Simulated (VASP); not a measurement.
# GaS monolayer and its bilayer, part 9 of 9

What are the lattice, gap and band positions of GaS monolayer, and what does a second sheet change?

VASP 6.6.1, plane waves and PAW; the level of theory is named at each step.

So far, gap on the k-mesh (eV): step 2 (relaxing the monolayer) 2.83; step 3 (a second relaxation) 2.83; step 5 (the slab in a field, field -0.1) 2.83; step 8 (a rigid stacking) 2.14; step 13 (relaxing the bilayer) 2.39.

## Step 14: Levels and bands of the bilayer

Level of this step: r2SCAN with rVV10; plane waves and PAW (Ga, S) (VASP).

The same static run as for one sheet shows what the neighbour does to the levels.

File INCAR:

```
SYSTEM = GaS
PREC = Normal
ENCUT = 350
EDIFF = 1E-06
NELM = 120
ISMEAR = 0
SIGMA = 0.03
LREAL = .FALSE.
ALGO = Normal
METAGGA = R2SCAN
LUSE_VDW = .TRUE.
IVDW_NL = 2
BPARAM = 11.95
CPARAM = 0.0093
LASPH = .TRUE.
NBANDS = 26
LORBIT = 11
LWAVE = .FALSE.
LCHARG = .FALSE.
KPAR = 4
IDIPOL = 3
LDIPOL = .TRUE.
DIPOL = 0.5 0.5 0.5
LVHAR = .TRUE.
LVACPOTAV = .TRUE.
NEDOS = 1500
```

File POSCAR:

```
GaS
1.0
    3.5826026901      0.0000000000      0.0000000000
   -1.7913013451      3.1026249413      0.0000000000
    0.0000000000      0.0000000000     29.3060749880
Ga S
4 4
Direct
    0.3333333300      0.6666666700      0.3252661112
    0.3333333300      0.6666666700      0.4084018515
    0.6666666700      0.3333333300      0.5915981485
    0.6666666700      0.3333333300      0.6747338888
    0.6666666700      0.3333333300      0.2883212376
    0.6666666700      0.3333333300      0.4453087248
    0.3333333300      0.6666666700      0.5546912752
    0.3333333300      0.6666666700      0.7116787624
```

File KPOINTS:

```
Automatic mesh
0
Gamma
12 12 1
0 0 0
```

File KPOINTS_OPT:

```
Line mode
14
Line-mode
Reciprocal
  0.00000000   0.00000000   0.00000000 GAMMA
  0.50000000   0.00000000   0.00000000 M

  0.50000000   0.00000000   0.00000000 M
  0.33333333   0.33333333   0.00000000 K

  0.33333333   0.33333333   0.00000000 K
  0.00000000   0.00000000   0.00000000 GAMMA
```

Potentials, in the order of the species: Ga and S (PBE family, release 64).

The run is started by

```bash
> mpirun -np 4 vasp_std
```

Output:

```text
[... set-up lines as in an earlier step ...]
 entering main loop
       N       E                     dE             d eps       ncg     rms          rms(c)
Total rVV10 correction in eV:      0.9167834    47.1555905
Total rVV10 correction in eV:      0.9167834    47.1555905
Total rVV10 correction in eV:      0.9167834    47.1555905
Total rVV10 correction in eV:      0.9167834    47.1555905
DAV:   1     0.149026450009E+03    0.14903E+03   -0.10715E+04   988   0.790E+02
DAV:   2    -0.642575592526E+02   -0.21328E+03   -0.20688E+03  1390   0.177E+02
DAV:   3    -0.883277969484E+02   -0.24070E+02   -0.23879E+02  1266   0.657E+01
DAV:   4    -0.890571223519E+02   -0.72933E+00   -0.72768E+00  1322   0.132E+01
DAV:   5    -0.890811380051E+02   -0.24016E-01   -0.24002E-01  1294   0.241E+00    0.136E+01
Total rVV10 correction in eV:      0.9448010    47.1557843
Total rVV10 correction in eV:      0.9448010    47.1557843
Total rVV10 correction in eV:      0.9448010    47.1557843
Total rVV10 correction in eV:      0.9448010    47.1557843
DAV:   6    -0.829897162001E+02    0.60914E+01   -0.22995E+00  1104   0.784E+00    0.107E+01
Total rVV10 correction in eV:      0.9975942    47.1565412
Total rVV10 correction in eV:      0.9975942    47.1565412
Total rVV10 correction in eV:      0.9975942    47.1565412
Total rVV10 correction in eV:      0.9975942    47.1565412
DAV:   7    -0.830517599434E+02   -0.62044E-01   -0.12839E+00  1232   0.510E+00    0.203E+00
Total rVV10 correction in eV:      0.9840906    47.1562086
Total rVV10 correction in eV:      0.9840906    47.1562086
Total rVV10 correction in eV:      0.9840906    47.1562086
Total rVV10 correction in eV:      0.9840906    47.1562086
DAV:   8    -0.830019154691E+02    0.49844E-01   -0.20682E-01  1270   0.215E+00    0.141E+00
Total rVV10 correction in eV:      0.9880105    47.1561386
Total rVV10 correction in eV:      0.9880105    47.1561386
Total rVV10 correction in eV:      0.9880105    47.1561386
Total rVV10 correction in eV:      0.9880105    47.1561386
DAV:   9    -0.830060661197E+02   -0.41507E-02   -0.15934E-02  1264   0.614E-01    0.355E-01
Total rVV10 correction in eV:      0.9912647    47.1560367
Total rVV10 correction in eV:      0.9912647    47.1560367
Total rVV10 correction in eV:      0.9912647    47.1560367
Total rVV10 correction in eV:      0.9912647    47.1560367
DAV:  10    -0.830068907744E+02   -0.82465E-03   -0.16059E-03  1308   0.219E-01    0.125E-01
Total rVV10 correction in eV:      0.9923415    47.1559276
Total rVV10 correction in eV:      0.9923415    47.1559276
Total rVV10 correction in eV:      0.9923415    47.1559276
Total rVV10 correction in eV:      0.9923415    47.1559276
DAV:  11    -0.830075699866E+02   -0.67921E-03   -0.43985E-04  1308   0.112E-01    0.876E-02
Total rVV10 correction in eV:      0.9931577    47.1558668
Total rVV10 correction in eV:      0.9931577    47.1558668
Total rVV10 correction in eV:      0.9931577    47.1558668
Total rVV10 correction in eV:      0.9931577    47.1558668
DAV:  12    -0.830077661107E+02   -0.19612E-03   -0.71614E-05  1298   0.501E-02    0.288E-02
Total rVV10 correction in eV:      0.9936258    47.1557593
Total rVV10 correction in eV:      0.9936258    47.1557593
Total rVV10 correction in eV:      0.9936258    47.1557593
Total rVV10 correction in eV:      0.9936258    47.1557593
DAV:  13    -0.830080276362E+02   -0.26153E-03   -0.64322E-05  1262   0.365E-02    0.176E-02
Total rVV10 correction in eV:      0.9939484    47.1556932
Total rVV10 correction in eV:      0.9939484    47.1556932
Total rVV10 correction in eV:      0.9939484    47.1556932
Total rVV10 correction in eV:      0.9939484    47.1556932
DAV:  14    -0.830081702316E+02   -0.14260E-03   -0.19783E-05  1266   0.229E-02    0.145E-02
Total rVV10 correction in eV:      0.9940795    47.1556373
Total rVV10 correction in eV:      0.9940795    47.1556373
Total rVV10 correction in eV:      0.9940795    47.1556373
Total rVV10 correction in eV:      0.9940795    47.1556373
DAV:  15    -0.830082915032E+02   -0.12127E-03   -0.79602E-06  1112   0.122E-02    0.122E-02
Total rVV10 correction in eV:      0.9942459    47.1555775
Total rVV10 correction in eV:      0.9942459    47.1555775
Total rVV10 correction in eV:      0.9942459    47.1555775
Total rVV10 correction in eV:      0.9942459    47.1555775
DAV:  16    -0.830084603095E+02   -0.16881E-03   -0.24447E-05  1228   0.205E-02    0.838E-03
Total rVV10 correction in eV:      0.9942568    47.1555752
Total rVV10 correction in eV:      0.9942568    47.1555752
Total rVV10 correction in eV:      0.9942568    47.1555752
Total rVV10 correction in eV:      0.9942568    47.1555752
DAV:  17    -0.830084840035E+02   -0.23694E-04   -0.13897E-06  1032   0.690E-03    0.832E-03
Total rVV10 correction in eV:      0.9942831    47.1555748
Total rVV10 correction in eV:      0.9942831    47.1555748
Total rVV10 correction in eV:      0.9942831    47.1555748
Total rVV10 correction in eV:      0.9942831    47.1555748
DAV:  18    -0.830085394698E+02   -0.55466E-04   -0.80304E-06  1058   0.115E-02    0.455E-03
Total rVV10 correction in eV:      0.9942889    47.1555829
Total rVV10 correction in eV:      0.9942889    47.1555829
Total rVV10 correction in eV:      0.9942889    47.1555829
Total rVV10 correction in eV:      0.9942889    47.1555829
DAV:  19    -0.830085515333E+02   -0.12064E-04   -0.61942E-06  1090   0.982E-03    0.239E-03
Total rVV10 correction in eV:      0.9942778    47.1555963
Total rVV10 correction in eV:      0.9942778    47.1555963
Total rVV10 correction in eV:      0.9942778    47.1555963
Total rVV10 correction in eV:      0.9942778    47.1555963
DAV:  20    -0.830085623587E+02   -0.10825E-04   -0.97795E-07   810   0.584E-03    0.113E-03
Total rVV10 correction in eV:      0.9942766    47.1555997
Total rVV10 correction in eV:      0.9942766    47.1555997
Total rVV10 correction in eV:      0.9942766    47.1555997
Total rVV10 correction in eV:      0.9942766    47.1555997
DAV:  21    -0.830085696490E+02   -0.72904E-05   -0.55508E-07   796   0.512E-03    0.166E-03
Total rVV10 correction in eV:      0.9942680    47.1556072
Total rVV10 correction in eV:      0.9942680    47.1556072
Total rVV10 correction in eV:      0.9942680    47.1556072
Total rVV10 correction in eV:      0.9942680    47.1556072
DAV:  22    -0.830085735714E+02   -0.39223E-05   -0.66071E-07   896   0.482E-03    0.951E-04
Total rVV10 correction in eV:      0.9942670    47.1556079
Total rVV10 correction in eV:      0.9942670    47.1556079
Total rVV10 correction in eV:      0.9942670    47.1556079
Total rVV10 correction in eV:      0.9942670    47.1556079
DAV:  23    -0.830085753436E+02   -0.17723E-05   -0.22578E-07   830   0.351E-03    0.118E-03
Total rVV10 correction in eV:      0.9942652    47.1556105
Total rVV10 correction in eV:      0.9942652    47.1556105
Total rVV10 correction in eV:      0.9942652    47.1556105
Total rVV10 correction in eV:      0.9942652    47.1556105
DAV:  24    -0.830085760094E+02   -0.66578E-06   -0.65302E-08   756   0.189E-03
 [... a notice as in an earlier step ...]

Total rVV10 correction in eV:      0.9942658    47.1556091
Total rVV10 correction in eV:      0.9942658    47.1556091
Total rVV10 correction in eV:      0.9942658    47.1556091
Total rVV10 correction in eV:      0.9942658    47.1556091
Total rVV10 correction in eV:      0.9942656    47.1556096
Total rVV10 correction in eV:      0.9942656    47.1556096
Total rVV10 correction in eV:      0.9942656    47.1556096
Total rVV10 correction in eV:      0.9942656    47.1556096
   1 F= -.83008576E+02 E0= -.83008576E+02  d E =-.757440E-12
 Start KPOINTS_OPT (optional k-point list driver)
k-point batch [1-19\42]
       N       E                     dE             ncg
DAV:   1    -0.480775719462E+03   -0.11493E+05      988
DAV:   2    -0.451124984344E+04   -0.40305E+04     1432
DAV:   3    -0.497982710487E+04   -0.46858E+03     1214
DAV:   4    -0.499433944543E+04   -0.14512E+02     1394
DAV:   5    -0.499471805568E+04   -0.37861E+00     1318
DAV:   6    -0.499473795749E+04   -0.19902E-01     1500
DAV:   7    -0.499473859299E+04   -0.63551E-03     1334
DAV:   8    -0.499473862559E+04   -0.32603E-04     1196
DAV:   9    -0.499473862688E+04   -0.12853E-05     1054
DAV:  10    -0.499473862700E+04   -0.11742E-06      924
[...]
k-point batch [39-42\42]
       N       E                     dE             ncg
DAV:   1     0.125723406063E+05   -0.18530E+03      208
DAV:   2     0.117268395301E+05   -0.84550E+03      320
DAV:   3     0.116168302958E+05   -0.11001E+03      254
DAV:   4     0.116136488978E+05   -0.31814E+01      328
DAV:   5     0.116135966139E+05   -0.52284E-01      296
DAV:   6     0.116135947608E+05   -0.18530E-02      326
DAV:   7     0.116135947478E+05   -0.13060E-04      296
DAV:   8     0.116135947476E+05   -0.18741E-06      214
```

The job ended after 1.8 min (4 MPI ranks of Intel Xeon 6975P-C (Granite Rapids), shared host; peak memory 1.5 GiB; 6.1 min of CPU time).

Parts of OUTCAR (step 14):

```text
   NELECT =      36.0000    total number of electrons

 E-fermi :  -1.6942

 k-point     2 :       0.0833    0.0000    0.0000
  band No.  band energies     occupation
    ...
     14      -3.1695      2.00000
     15      -3.0925      2.00000
     16      -3.0490      2.00000
     17      -2.4047      2.00000
     18      -1.8305      2.00000
     19       1.3577      0.00000
     20       1.6215      0.00000
     21       2.3940      0.00000
     22       2.4928      0.00000
     23       3.2765      0.00000
    ...

  Total        0.1182665      0.1182665     -0.0296038     -0.0000000      0.0000000     -0.0000000
  in kB        0.5816835      0.5816835     -0.1456038     -0.0000000      0.0000000     -0.0000000
  external PRESSURE =       0.3392544 kB  Pullay stress =       0.0000000 kB

 POSITION                                       TOTAL-FORCE (eV/Angst)
 -----------------------------------------------------------------------------------
     -0.00000      2.06842      9.53227        -0.000000      0.000000      0.003488
     -0.00000      2.06842     11.96866         0.000000      0.000000     -0.003946
      1.79130      1.03421     17.33742         0.000000      0.000000      0.003946
      1.79130      1.03421     19.77380         0.000000     -0.000000     -0.003488
      1.79130      1.03421      8.44956        -0.000000      0.000000     -0.000039
      1.79130      1.03421     13.05025         0.000000     -0.000000     -0.000104
     -0.00000      2.06842     16.25582        -0.000000     -0.000000      0.000104
     -0.00000      2.06842     20.85651         0.000000      0.000000      0.000039
 -----------------------------------------------------------------------------------
    total drift:                               -0.000000     -0.000000      0.000000

  FREE ENERGIE OF THE ION-ELECTRON SYSTEM (eV)
  ---------------------------------------------------
  free  energy   TOTEN  =       -83.0085760094 eV

  energy  without entropy=      -83.0085760094  energy(sigma->0) =      -83.00857601

 vacuum level on the upper side and lower side of the slab         4.387         4.387

[... 13 parts as in an earlier step ...]

[... 5 further parts left out ...]
```

Numbers from this step:

- electronic cycles: 24
- Fermi energy: -1.694 eV
- least gap on mesh and path: 2.387 eV
- least direct gap on mesh and path: 2.8 eV
- vacuum levels: 4.387, 4.387 eV
- ionisation potentials of the upper and lower face: 6.217, 6.217 eV
- electron affinities of the upper and lower face: 3.830, 3.830 eV

Electronic bands along the path, in eV, zero at the valence-band top; v1 is the highest filled band, c1 the lowest empty one:

| point | v4 | v3 | v2 | v1 | c1 | c2 | c3 | c4 |
| --- | --- | --- | --- | --- | --- | --- | --- | --- |
| Γ | -1.12 | -1.12 | -0.70 | -0.02 | 2.78 | 3.10 | 3.86 | 3.96 |
| M | -2.33 | -2.13 | -1.70 | -1.47 | 2.39 | 2.59 | 2.77 | 3.08 |
| K | -2.05 | -2.05 | -1.67 | -1.67 | 2.52 | 2.77 | 4.09 | 4.09 |
| Γ | -1.12 | -1.12 | -0.70 | -0.02 | 2.78 | 3.10 | 3.86 | 3.96 |

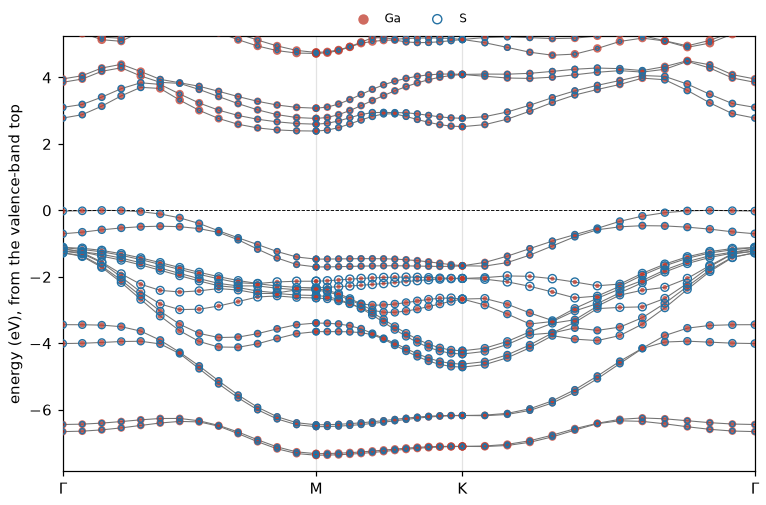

Electronic bands along the path; dots are coloured as in the legend, and their area grows with the weight.

The planar average of the electrostatic potential oscillates, so the rows of the table below give means over windows of 2 Å about each position, cut where the curve ends. Its maxima inside the range that stand out by 2 % of the span (Å: eV): 9.6: -1.23, 10.8: 2.64, 11.8: -1.27, 14.7: 5.59, 17.5: -1.27, 18.5: 2.64, 19.7: -1.23. Its minima: 8.6: -11.8, 9.9: -1.77, 11.5: -1.76, 12.9: -11.8, 16.4: -11.8, 17.8: -1.76, 19.4: -1.77, 20.7: -11.8.

Zero at the Fermi level. The planar average of the electrostatic potential by height; means over each step:

| height (Å) | planar average of the electrostatic potential (eV) |
| --- | --- |
| 0 | 6.08 |
| 2 | 6.08 |
| 4 | 6.08 |
| 6 | 6.01 |
| 8 | -3.44 |
| 10 | -0.887 |
| 12 | -4.12 |
| 14 | 0.591 |
| 16 | -4.55 |
| 18 | -0.230 |
| 20 | -5.24 |
| 22 | 2.32 |
| 24 | 6.07 |
| 26 | 6.08 |
| 28 | 6.08 |

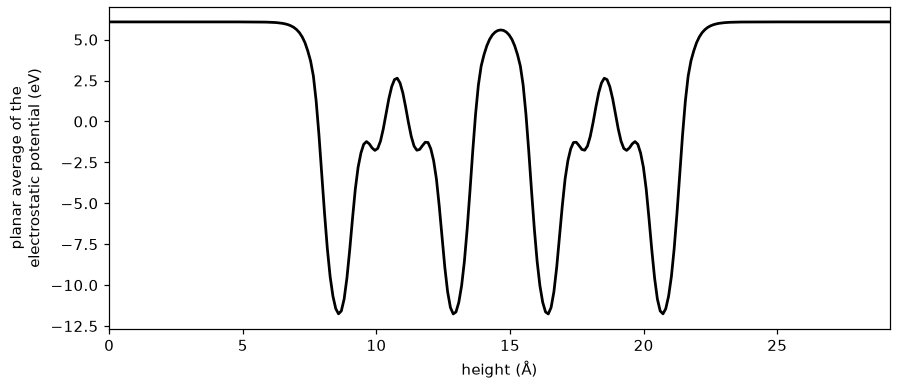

Planar average of the electrostatic potential, plotted against height.

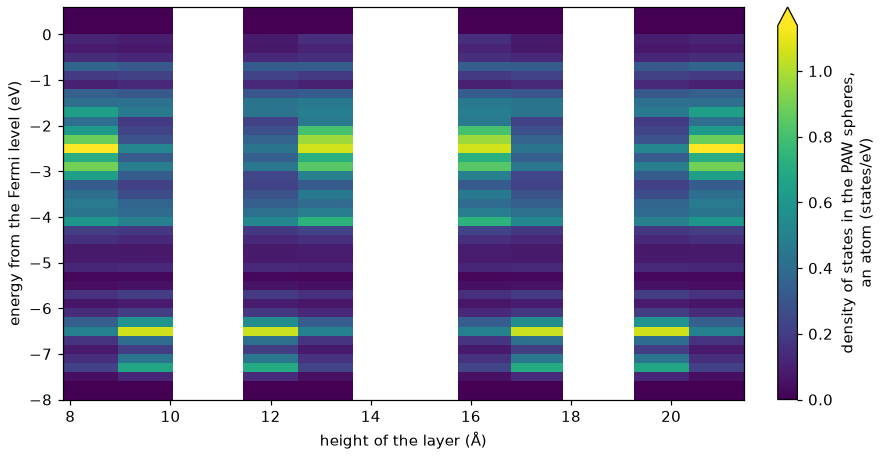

Density of states in the PAW spheres, an atom over height of the layer and energy from the Fermi level.

The map of layer states is cut here 0.5 eV above the Fermi level, so it leaves out the states above that.

The vacuum level lies 6.22 eV above the highest filled level at the upper face; both faces agree, as the slab has next to no dipole.

The program found no field-free point at its default tolerance, but its printed level agrees with the flat part of the planar average.

## Step 15: Derived quantities

This step: monolayer and bilayer, r2SCAN + rVV10; plane waves and PAW (VASP 6.6.1).

This step runs nothing: it gathers the runs above.

Numbers from this step:

| Item | Value |
| --- | --- |
| polarisability per area of the slab or monolayer | 0.4943 Å |
| gap with spin orbit | 2.827 eV |
| binding energy | -15.17 meV/Å² |
| interlayer gap | 3.206 Å |
| bilayer gap | 2.387 eV |
| bilayer level below vacuum | 6.217 eV |
| lattice a | 3.583 Å |
| lattice b | 3.583 Å |
| thickness | 4.603 Å |
| monolayer gap | 2.829 eV |
| ionisation potential at the upper face | 6.525 eV |

VASP counts both for electrons: a positive EFIELD is a field along -c, and a positive dipole, in electrons times A, points along -c. Field, by row:

| EFIELD (eV/Å) | dipole along z of the monolayer (e Å) | energy change of the monolayer (eV) |
| --- | --- | --- |
| -0.1 | -0.03815 | -0.001905 |
| 0 | 0 | 0 |
| 0.1 | 0.03815 | -0.001906 |

Rigid sheets, 3.1 Å apart. Stackings, by row:

| stacking | energy above the lowest (meV/Å²) |
| --- | --- |
| turned by 180 degrees, shift 0.00 0.00 | 0 |
| same orientation, shift 0.33 0.67 | 0.001364 |
| turned by 180 degrees, shift 0.67 0.33 | 0.231 |
| turned by 180 degrees, shift 0.33 0.67 | 18.93 |
| same orientation, shift 0.00 0.00 | 19.22 |

The polarisability is the slope of the dipole against the field, as a volume for each unit of area.

## Step 16: Outcome

* lattice a: 3.58 Å
* monolayer gap: 2.83 eV
* gap with spin orbit: 2.83 eV
* binding energy: -15.2 meV/Å²
* interlayer gap: 3.21 Å
* bilayer gap: 2.39 eV
* polarisability per area of the slab or monolayer: 0.494 Å

What this shows: The monolayer relaxes to a = 3.583 Å and has a gap of 2.83 eV. The ionisation potential is 6.53 eV at both faces. Of 5 rigid stackings the lowest has the upper sheet turned by 180 degrees and shifted by (0.00, 0.00) in cell vectors, and the highest lies 19.2 meV/Å² above it. Relaxed, the sheets lie 3.21 Å apart and bind by 15.2 meV/Å². The next stacking lies close, and only the lowest was relaxed, so the order could change. The second sheet narrows the gap, to 2.39 eV. All runs are without spin polarisation. The bilayer keeps the monolayer's lattice, and only high-symmetry stackings were tried. Semilocal gaps are too small. Levels against the vacuum, binding and the bilayer's gap are without spin-orbit coupling.

[Lines on the potential files, build, host, timing and source positions are cut from VASP's logs without a mark.]

[Logs are printed without paths, hosts, clocks, repeated set-up lines and the standing remarks that a program may print on its own settings, such as how far it seeks lower states.]

[Hosts, paths, dates, database ids (printed as entryN), source tags and the programs' standing remarks are cut or masked in the printed files.]

[Runs that stopped without an error message from VASP are left out.]

[In band tables of VASP the shares of atoms and orbitals are scaled to a sum of 1 inside the atoms' spheres.]
